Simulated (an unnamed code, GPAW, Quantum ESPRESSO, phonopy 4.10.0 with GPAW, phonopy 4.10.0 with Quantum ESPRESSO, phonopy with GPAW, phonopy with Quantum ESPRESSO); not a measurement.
**LiCa (Pm-3m): converging finite-displacement phonons**

Wanted: convergence of finite-displacement phonons of LiCa (Pm-3m).

Method: DFT PBE, plane waves, GBRV ultrasoft pseudopotentials (first level), in Quantum ESPRESSO 7.5.

The structure was built from a prototype and need not be the compound's stable phase.

### 1. Starting point

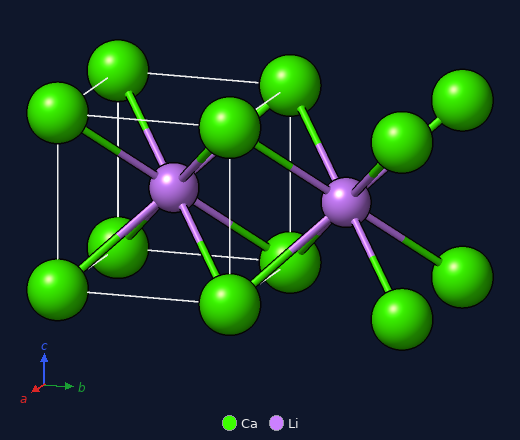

The cell as given, slightly off an axis (calcium green, lithium purple). 1×2×1 cells are drawn. Some periodic images of atoms are drawn too.

### 2. A probe with smearing

A cheap run with smearing and empty bands tells whether the crystal has a gap, which sets the smearing width and the k meshes later on.

This step: DFT PBE, scalar-relativistic, plane waves, PAW; PAW set soft_1 (unnamed code).

input.yaml

```yaml
crystal:
  lattice:
    - [3.91160253, 0.0, 0.0]
    - [0.0, 3.91160253, 0.0]
    - [0.0, 0.0, 3.91160253]
  atoms:
    - { symbol: Ca, position: [0.0, 0.0, 0.0] }
    - { symbol: Li, position: [0.5, 0.5, 0.5] }
kpoints:
  mp_grid: { grid: [6, 6, 6] }
hamiltonian:
  xc: pbe
  pseudopotentials: { kind: paw, paw: { folder: soft_1 } }
scf:
  occupations: { method: gaussian, width: 0.1 }
output:
  forces: true
  stress: true
  eigenvalues: true
```

Run with:

```sh
> dft run input.yaml --threads 4 --pin off --max-ram 9216MiB --backend cpu --events-out ev --progress --plain --runs-dir out
```

Numbers of over 12 decimals in the logs are rounded to 6 here.

Output:

```text
Engine: dft, x86_64-unknown-linux-gnu
Pseudopotentials: kind: paw
Pseudopotential: Ca, paw, valence charge 10, recommended cutoff 420 eV (normal), soft_1/Ca.paw
Pseudopotential: Li, paw, valence charge 3, recommended cutoff 420 eV (normal), soft_1/Li.paw
Functional definition: PBE
  parameter kappa = 0.804
  parameter beta = 0.066725
  exchange = pbe_x(kappa = kappa, mu = beta*pi^2/3)
  correlation = pbe_c(beta = beta)
Crystal: 2 atoms, lattice volume = 59.850 Å³
Basis set: ecut = 420 eV, 1189 PW (Γ), exchange–correlation on 54×54×54 points (8 copies of the dense FFT grid, shifted against one another)
Bands: 11, of which v1, the nominal top of the filled ones, is band 7 counted from 1 (6 counted from 0)
Symmetry: 48 space group operations
Space group: Pm-3m (ITA 221), of the structure as read, at distance tolerance 3.9e-5 Å
k-points: 20 of 216
Non-local potential: Ca, projectors of the file, l = 0: 3, l = 1: 2, l = 2: 2
[...]
E_aug_tail   = 0.000249  (compensation charges beyond the density's cutoff)
  E_ewald      = -657.808157
  E_smearing   = -0.011291  (= −TS)
  E_closure    = 0.000000  (closes the sum)
  Σ components = -2021.522322   (vs F -2021.522322, Δ=0.00e0)
--- Forces (eV/Å), atoms counted from 1 ---
  atom   1  Ca    -0.00000000     0.00000000     0.00000000
  atom   2  Li    -0.00000000    -0.00000000    -0.00000000
  max |Σ_I F_I| component: 1.07e-30 eV/Å
--- Stress (GPa, compression-positive) ---
        0.742000       0.000000       0.000000
       -0.000000       0.742000       0.000000
        0.000000      -0.000000       0.742000
  P = ⅓ Tr σ = 0.7420 GPa (7.420 kbar)
--- Band table (eV; the first three rows and the last of 20) ---
  k-point 0: bands = [... 3 lower, -18.9372, -18.9372, -0.0154, 5.0310, 5.0310, 7.6443, 7.6443, 7.6443]
  k-point 1: bands = [... 3 lower, -18.9356, -18.9356, 0.2578, 4.7287, 5.1489, 7.0571, 7.0571, 7.6718]
  k-point 2: bands = [... 3 lower, -18.9324, -18.9324, 1.0216, 3.6915, 5.4145, 6.4885, 6.4885, 7.7280]
  k-point 19: bands = [... 3 lower, -18.9949, -18.9949, 3.9636, 3.9636, 3.9636, 7.3273, 7.3273, 7.3273]
[key lines of the parts left out:]
SCF converged after 6 iterations
Free energy (F): -2021.522322 eV
Fermi energy:    3.935124 eV
```

Wall time 0.59 s (4 threads of Intel Xeon at 2.70GHz, shared host); peak memory 0.31 GiB.

Numbers from this step:

```yaml
pressure: 0.7420 GPa
volume_per_atom: 29.93 Å³
gap_on_the_k_mesh: 0 eV
```

No gap opens on this mesh, so smearing is kept; the start stands at 0.74 GPa.

### 3. Relaxing the cell, Quantum ESPRESSO PBE

A level has its own equilibrium cell, which is sought here; levels that aren't relaxed below take the first one's cell. Plane waves with GBRV ultrasoft potentials: the basis doesn't move with the atoms and converges with the cutoff.

This step: DFT PBE, plane waves, GBRV ultrasoft pseudopotentials (Quantum ESPRESSO 7.5).

relax.py

```python
import os
import numpy as np
from ase.io import read, write
from ase.calculators.espresso import Espresso, EspressoProfile
from ase.constraints import FixSymmetry
from ase.optimize import BFGS
from ase.filters import FrechetCellFilter

def calculator(label):
    return Espresso(profile=EspressoProfile(command='mpirun -n 4 pw.x -nk 4', pseudo_dir=os.path.abspath('pseudo')), directory=label,
                    pseudopotentials={'Ca': 'Ca.upf', 'Li': 'Li.upf'}, kpts=(12, 12, 12),
                    input_data=dict(ecutwfc=61.0, ecutrho=366.0, occupations='smearing', smearing='fd', degauss=0.00735, conv_thr=1e-10,
                                    mixing_beta=0.7, electron_maxstep=200, tprnfor=True, tstress=True, disk_io='none'))

atoms = read('POSCAR')
atoms.set_constraint(FixSymmetry(atoms, symprec=1e-3))
atoms.calc = calculator('relax')
opt = BFGS(FrechetCellFilter(atoms), trajectory='relax.traj')
if not opt.run(fmax=0.002, steps=80):
    raise RuntimeError('relaxation not converged')
print('cell', atoms.cell.cellpar().round(4), 'volume per atom', round(atoms.get_volume() / len(atoms), 4))
```

POSCAR

```
Ca Li
 1.0000000000000000
     3.9116025300000001    0.0000000000000000    0.0000000000000000
     0.0000000000000000    3.9116025300000001    0.0000000000000000
     0.0000000000000000    0.0000000000000000    3.9116025300000001
 Ca  Li 
   1   1
Direct
  0.0000000000000000  0.0000000000000000  0.0000000000000000
  0.4999999999999999  0.4999999999999999  0.4999999999999999
```

Run with:

```sh
> python relax.py
```

Output:

```text
[clock times left out]
Step          Energy          fmax
BFGS:    0    -1216.311476        0.159964
BFGS:    1    -1216.312534        0.147969
BFGS:    2    -1216.319050        0.006701
BFGS:    3    -1216.319066        0.000202
cell [ 3.9743  3.9743  3.9743 90.     90.     90.    ] volume per atom 31.3876
```

The steps of the relaxation:

```
step  energy less that of the first step (eV)  volume (Å³)
   1                                   0.0000        59.85
   2                                  -0.0011        60.06
   3                                  -0.0076        62.65
   4                                  -0.0076        62.78
```

```
conventional cell, symmetrised  before  after  change
                         a (Å)   3.912  3.974  +1.6 %
                         b (Å)   3.912  3.974  +1.6 %
                         c (Å)   3.912  3.974  +1.6 %
              volume (Å³/atom)   29.93  31.39  +4.9 %
```

Final coordinates:

```xyz
2
Lattice="3.9743 0.0000 0.0000 0.0000 3.9743 0.0000 0.0000 0.0000 3.9743" Properties=species:S:1:pos:R:3 pbc="T T T"
Ca    0.0000    0.0000    0.0000
Li    1.9872    1.9872    1.9872
```

Numbers from this step:

| Property | Result |
| --- | --- |
| volume per atom | 31.39 Å³ |

The cutoff is raised for this step, since the stress converges more slowly than the forces and a low one would shrink the cell.

### 4. Forces on displaced atoms, Quantum ESPRESSO PBE (own cell)

At the zone centre all cells move alike, so single atoms of the unit cell are moved, by 0.02 Å along the few directions that symmetry leaves unlike. A plane-wave run of another program serves as the yardstick of the series.

forces.py

```python
import os
import numpy as np
from ase.io import read, write
from ase.calculators.espresso import Espresso, EspressoProfile
from glob import glob

def calculator(label):
    return Espresso(profile=EspressoProfile(command='mpirun -n 4 pw.x -nk 4', pseudo_dir=os.path.abspath('pseudo')), directory=label,
                    pseudopotentials={'Ca': 'Ca.upf', 'Li': 'Li.upf'}, kpts=(12, 12, 12),
                    input_data=dict(ecutwfc=45.0, ecutrho=270.0, occupations='smearing', smearing='fd', degauss=0.00735, conv_thr=1e-10,
                                    mixing_beta=0.7, electron_maxstep=200, tprnfor=True, tstress=False, disk_io='none'))

forces = []
for name in sorted(glob('POSCAR-*')):
    atoms = read(name, format='vasp')
    atoms.calc = calculator(name.replace('POSCAR', 'disp'))
    forces.append(atoms.get_forces())
    print(name, 'energy', round(atoms.get_potential_energy(), 6), 'eV  largest force', round(float(abs(forces[-1]).max()), 5), 'eV/A', flush=True)
np.save('forces.npy', np.array(forces))
```

POSCAR

```
Ca Li
 1.0000000000000000
     3.9743182000000008    0.0000000000000000    0.0000000000000000
     0.0000000000000000    3.9743182000000008    0.0000000000000000
     0.0000000000000000    0.0000000000000000    3.9743182000000008
 Ca  Li 
   1   1
Direct
  0.0000000000000000  0.0000000000000000  0.0000000000000000
  0.5000000000000000  0.5000000000000000  0.5000000000000000
```

displace.py

```python
import phonopy
from phonopy.interface.calculator import read_crystal_structure, write_supercells_with_displacements

cell, info = read_crystal_structure('POSCAR', interface_mode='vasp')
ph = phonopy.Phonopy(cell, supercell_matrix=[1, 1, 1], primitive_matrix='P')
ph.generate_displacements(distance=0.02)
write_supercells_with_displacements('vasp', ph.supercell, ph.supercells_with_displacements)
ph.save('phonopy_disp.yaml')
print(len(ph.supercells_with_displacements), 'displaced supercells of', len(ph.supercell), 'atoms')
```

Run with:

```sh
> python displace.py
> python forces.py
```

Output:

```text
POSCAR-001 energy -1216.31741 eV  largest force 0.0288 eV/A
POSCAR-002 energy -1216.317412 eV  largest force 0.02871 eV/A
```

The largest force component is 0.029 eV/Å. The forces are taken at 45 Ry, well under the cutoff of the relaxation, so they carry a larger basis error.

### 5. Force constants by phonopy, Quantum ESPRESSO PBE (own cell)

Forces over shifts give the constants, symmetry fills in the rest, and the drift of the forces is removed so that the acoustic modes vanish at Γ.

phonons.py

```python
import numpy as np
import phonopy

ph = phonopy.load('phonopy_disp.yaml', produce_fc=False, is_nac=False)
f = np.load('forces.npy')
ph.forces = f - f.mean(axis=1, keepdims=True)
ph.produce_force_constants()
ph.symmetrize_force_constants()
ph.run_qpoints([[0, 0, 0]])
print('THz', np.round(ph.qpoints.frequencies[0], 3))
ph.set_irreps([0, 0, 0], degeneracy_tolerance=0.05)
ph.show_irreps()
```

Run with:

```sh
> python phonons.py
```

Output:

```text
THz [-0.    -0.     0.     7.706  7.706  7.706]

-------------------------------
  Irreducible representations
-------------------------------
q-point: [0. 0. 0.]
Point group: m-3m
Point group at q-point: m-3m

Original rotation matrices:

     1         2         3         4         5         6
 --------  --------  --------  --------  --------  --------
  1  0  0  -1  0  0   0 -1  0   0  1  0  -1  0  0   1  0  0
  0  1  0   0 -1  0   1  0  0  -1  0  0   0 -1  0   0  1  0
  0  0  1   0  0 -1   0  0  1   0  0 -1   0  0  1   0  0 -1

     7         8         9        10        11        12
 --------  --------  --------  --------  --------  --------
  0  1  0   0 -1  0   1  0  0  -1  0  0   0 -1  0   0  1  0
 -1  0  0   1  0  0   0 -1  0   0  1  0  -1  0  0   1  0  0
  0  0  1   0  0 -1   0  0 -1   0  0  1   0  0 -1   0  0  1

    13        14        15        16        17        18
 --------  --------  --------  --------  --------  --------
 -1  0  0   1  0  0   0  1  0   0 -1  0   0  0  1   0  0 -1
  0  1  0   0 -1  0   1  0  0  -1  0  0   1  0  0  -1  0  0
  0  0 -1   0  0  1   0  0 -1   0  0  1   0  1  0   0 -1  0

    19        20        21        22        23        24
 --------  --------  --------  --------  --------  --------
  0  0  1   0  0 -1   0  0  1   0  0 -1   0  0  1   0  0 -1
  0 -1  0   0  1  0  -1  0  0   1  0  0   0  1  0   0 -1  0
  1  0  0  -1  0  0   0 -1  0   0  1  0  -1  0  0   1  0  0

    25        26        27        28        29        30
 --------  --------  --------  --------  --------  --------
  0  0 -1   0  0  1   0  0 -1   0  0  1   0  0 -1   0  0  1
  1  0  0  -1  0  0   0 -1  0   0  1  0  -1  0  0   1  0  0
  0 -1  0   0  1  0  -1  0  0   1  0  0   0  1  0   0 -1  0

    31        32        33        34        35        36
 --------  --------  --------  --------  --------  --------
  0  0 -1   0  0  1   0  1  0   0 -1  0   1  0  0  -1  0  0
[...]
37        38        39        40        41        42
 --------  --------  --------  --------  --------  --------
[...]
43        44        45        46        47        48
 --------  --------  --------  --------  --------  --------
[...]
Transformation matrix:

 1.000  0.000  0.000
 0.000  1.000  0.000
 0.000  0.000  1.000

Rotation matrices after transformation matrix:

     E         i        C4        S4       C4^2       sgh
 --------  --------  --------  --------  --------  --------
[...]
C4        S4       C4^2       sgh       C2        sgd
 --------  --------  --------  --------  --------  --------
[...]
C4^2       sgh       C2        sgd       C3        S6
 --------  --------  --------  --------  --------  --------
[...]
C2        sgd       C3        S6        C4        S4
 --------  --------  --------  --------  --------  --------
[...]
C3        S6        C2        sgd       C3        S6
 --------  --------  --------  --------  --------  --------
[...]
C4        S4        C3        S6        C4        S4
 --------  --------  --------  --------  --------  --------
[...]
0  1  0   0 -1  0   0  0  1   0  0 -1   0  0  1   0  0 -1
  1  0  0  -1  0  0   1  0  0  -1  0  0   0 -1  0   0  1  0

    C3        S6        C2        sgd       C3        S6
 --------  --------  --------  --------  --------  --------
  0 -1  0   0  1  0  -1  0  0   1  0  0   0 -1  0   0  1  0
  0  0  1   0  0 -1   0  0  1   0  0 -1   0  0 -1   0  0  1
 -1  0  0   1  0  0   0  1  0   0 -1  0   1  0  0  -1  0  0

    C2        sgd       C3        S6        C4        S4
 --------  --------  --------  --------  --------  --------
 -1  0  0   1  0  0   0  1  0   0 -1  0   1  0  0  -1  0  0
  0  0 -1   0  0  1   0  0 -1   0  0  1   0  0 -1   0  0  1
  0 -1  0   0  1  0  -1  0  0   1  0  0   0  1  0   0 -1  0

Character table:

  1 (   0.000): T1u
    ( 3,   0.0) ( 3, 180.0) ( 1,   0.0) ( 1, 180.0) ( 1, 180.0) ( 1,   0.0)
    ( 1,   0.0) ( 1, 180.0) ( 1, 180.0) ( 1,   0.0) ( 1, 180.0) ( 1,   0.0)
    ( 1, 180.0) ( 1,   0.0) ( 1, 180.0) ( 1,   0.0) ( 0,   0.0) ( 0,   0.0)
    ( 1, 180.0) ( 1,   0.0) ( 0,   0.0) ( 0,   0.0) ( 1,   0.0) ( 1, 180.0)
    ( 0,   0.0) ( 0,   0.0) ( 1, 180.0) ( 1,   0.0) ( 0,   0.0) ( 0,   0.0)
    ( 1,   0.0) ( 1, 180.0) ( 0,   0.0) ( 0,   0.0) ( 1,   0.0) ( 1, 180.0)
    ( 0,   0.0) ( 0,   0.0) ( 1, 180.0) ( 1,   0.0) ( 0,   0.0) ( 0,   0.0)
    ( 1, 180.0) ( 1,   0.0) ( 0,   0.0) ( 0,   0.0) ( 1,   0.0) ( 1, 180.0)

  4 (   7.706): T1u
    ( 3,   0.0) ( 3, 180.0) ( 1,   0.0) ( 1, 180.0) ( 1, 180.0) ( 1,   0.0)
    ( 1,   0.0) ( 1, 180.0) ( 1, 180.0) ( 1,   0.0) ( 1, 180.0) ( 1,   0.0)
    ( 1, 180.0) ( 1,   0.0) ( 1, 180.0) ( 1,   0.0) ( 0,   0.0) ( 0,   0.0)
    ( 1, 180.0) ( 1,   0.0) ( 0,   0.0) ( 0,   0.0) ( 1,   0.0) ( 1, 180.0)
    ( 0,   0.0) ( 0,   0.0) ( 1, 180.0) ( 1,   0.0) ( 0,   0.0) ( 0,   0.0)
    ( 1,   0.0) ( 1, 180.0) ( 0,   0.0) ( 0,   0.0) ( 1,   0.0) ( 1, 180.0)
    ( 0,   0.0) ( 0,   0.0) ( 1, 180.0) ( 1,   0.0) ( 0,   0.0) ( 0,   0.0)
    ( 1, 180.0) ( 1,   0.0) ( 0,   0.0) ( 0,   0.0) ( 1,   0.0) ( 1, 180.0)
```

Worked out from the results:

- highest optical zone-centre mode (no LO-TO term): 257.1 cm⁻¹
- lowest optical zone-centre mode: 257.1 cm⁻¹

No LO-TO term; unit eigenvectors of the mass-weighted matrix. The modes at Γ (shares of kinetic energy by element, %):

```
mode  frequency (cm⁻¹)  symmetry  Ca %  Li %
   1               0.0       T1u    85    15
   2               0.0       T1u    85    15
   3               0.0       T1u    85    15
   4             257.1       T1u    15    85
   5             257.1       T1u    15    85
   6             257.1       T1u    15    85
```

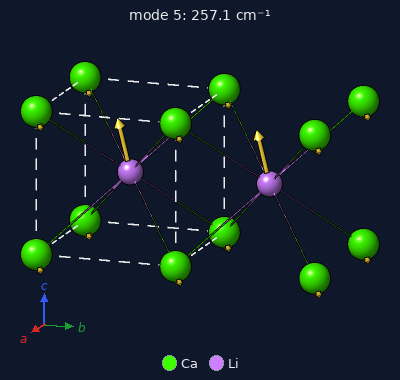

Displacement patterns of mode 5 at Γ; arrows are exaggerated. 1×2×1 cells are drawn. Some periodic images of atoms are drawn too.

The lowest optical mode at Γ lies at 257 cm⁻¹.

### 6. Displaced cells, cutoff 800 eV

The cutoff sets the plane-wave basis or, with atomic orbitals, the real-space grid on which the energy ripples as atoms move; second derivatives magnify both errors, so it is scanned. Plane waves don't move with the atoms and converge with the cutoff; the PAW setups add fixed atomic parts.

This step: DFT PBE, scalar-relativistic, plane waves, GPAW PAW setups (GPAW 26.7.0).

forces.py

```python
import os
import numpy as np
from ase.io import read, write
from gpaw import GPAW, PW, FermiDirac
from glob import glob
from ase.parallel import parprint, world

def calculator(label):
    return GPAW(mode=PW(800), xc='PBE', kpts={'size': (10, 10, 10), 'gamma': True}, occupations=FermiDirac(0.1),
                convergence={'forces': 1e-4, 'density': 1e-7}, maxiter=200, txt=label + '.txt')

forces = []
for name in sorted(glob('POSCAR-*')):
    atoms = read(name, format='vasp')
    atoms.calc = calculator(name.replace('POSCAR', 'disp'))
    forces.append(atoms.get_forces())
    parprint(name, 'energy', round(atoms.get_potential_energy(), 6), 'eV  largest force', round(float(abs(forces[-1]).max()), 5), 'eV/A', flush=True)
if world.rank == 0:
    np.save('forces.npy', np.array(forces))
```

POSCAR is that of step 4.

displace.py is that of step 4.

Run with:

```sh
> python displace.py
> mpirun -n 4 gpaw python forces.py
```

Output:

```text
POSCAR-001 energy -3.923895 eV  largest force 0.02893 eV/A
POSCAR-002 energy -3.923895 eV  largest force 0.02892 eV/A
```

The largest force component is 0.029 eV/Å.

### 7. Force constants by phonopy, cutoff 800 eV

phonons.py is that of step 5.

Run with:

```sh
> python phonons.py
```

Output:

```text
THz [0.    0.    0.    7.729 7.729 7.729]

-------------------------------
  Irreducible representations
-------------------------------
q-point: [0. 0. 0.]
Point group: m-3m
Point group at q-point: m-3m

Original rotation matrices:

     1         2         3         4         5         6
 --------  --------  --------  --------  --------  --------
  1  0  0  -1  0  0   0 -1  0   0  1  0  -1  0  0   1  0  0
  0  1  0   0 -1  0   1  0  0  -1  0  0   0 -1  0   0  1  0
  0  0  1   0  0 -1   0  0  1   0  0 -1   0  0  1   0  0 -1

     7         8         9        10        11        12
 --------  --------  --------  --------  --------  --------
[...]
13        14        15        16        17        18
 --------  --------  --------  --------  --------  --------
[...]
37        38        39        40        41        42
[...]
43        44        45        46        47        48
[...]
Transformation matrix:

 1.000  0.000  0.000
 0.000  1.000  0.000
 0.000  0.000  1.000

Rotation matrices after transformation matrix:

[...]
C4        S4       C4^2       sgh       C2        sgd
[...]
C4^2       sgh       C2        sgd       C3        S6
[...]
C2        sgd       C3        S6        C4        S4
[...]
C3        S6        C2        sgd       C3        S6
[...]
C4        S4        C3        S6        C4        S4
[...]
C3        S6        C2        sgd       C3        S6
 --------  --------  --------  --------  --------  --------
[...]
C2        sgd       C3        S6        C4        S4
 --------  --------  --------  --------  --------  --------
[...]
0  0 -1   0  0  1   0  0 -1   0  0  1   0  0 -1   0  0  1
  0 -1  0   0  1  0  -1  0  0   1  0  0   0  1  0   0 -1  0

Character table:

  1 (   0.000): T1u
    ( 3,   0.0) ( 3, 180.0) ( 1,   0.0) ( 1, 180.0) ( 1, 180.0) ( 1,   0.0)
    ( 1,   0.0) ( 1, 180.0) ( 1, 180.0) ( 1,   0.0) ( 1, 180.0) ( 1,   0.0)
    ( 1, 180.0) ( 1,   0.0) ( 1, 180.0) ( 1,   0.0) ( 0,   0.0) ( 0,   0.0)
[...]
4 (   7.729): T1u
[...]
( 0,   0.0) ( 0,   0.0) ( 1, 180.0) ( 1,   0.0) ( 0,   0.0) ( 0,   0.0)
    ( 1, 180.0) ( 1,   0.0) ( 0,   0.0) ( 0,   0.0) ( 1,   0.0) ( 1, 180.0)
```

The highest optical mode goes from 257.1 cm⁻¹ in the first run to 257.8 cm⁻¹ in the same cell.

### 8. The two compared: Quantum ESPRESSO PBE GBRV ultrasoft 45 (own cell) and GPAW PBE 800

Modes are matched by rank at each shared wavevector, so modes of unlike symmetry can be paired where their order differs.

Numbers from this step:

```yaml
root_mean_square_difference: 0.77 cm⁻¹
largest_difference: 0.77 cm⁻¹
```

Mode numbers are those of the first run; the acoustic modes at Γ are left out. Frequencies side by side, by row:

```
q (reciprocal lattice)  mode  Quantum ESPRESSO PBE GBRV ultrasoft 45 (own cell) (cm⁻¹)  GPAW PBE 800 (cm⁻¹)
                 0 0 0     4                                                     257.1                257.8
                 0 0 0     5                                                     257.1                257.8
                 0 0 0     6                                                     257.1                257.8
```

The largest difference on the solved modes is 0.77 cm⁻¹, 0.30 % of the first level's highest frequency.

### 9. Forces on displaced atoms, cutoff 200 eV

forces.py: that of step 6 with these lines changed.

```diff
@@ -8,3 +8,3 @@
 def calculator(label):
-    return GPAW(mode=PW(800), xc='PBE', kpts={'size': (10, 10, 10), 'gamma': True}, occupations=FermiDirac(0.1),
+    return GPAW(mode=PW(200), xc='PBE', kpts={'size': (10, 10, 10), 'gamma': True}, occupations=FermiDirac(0.1),
                 convergence={'forces': 1e-4, 'density': 1e-7}, maxiter=200, txt=label + '.txt')
```

POSCAR is that of step 6.

displace.py is that of step 6.

Run with:

```sh
> python displace.py
> mpirun -n 4 gpaw python forces.py
```

Output:

```text
POSCAR-001 energy -3.264641 eV  largest force 0.02975 eV/A
POSCAR-002 energy -3.264644 eV  largest force 0.02954 eV/A
```

The largest force component is 0.030 eV/Å.

[end of part 1 of 2]

[Host names and launcher messages were left out of these logs when they were recorded.]

[Logs are printed without paths, hosts, clocks, repeated set-up lines and the standing remarks that a program may print on its own settings, such as how far it seeks lower states.]

[Hosts, paths, dates, database ids (printed as entryN), source tags and the programs' standing remarks are cut or masked in the printed files.]
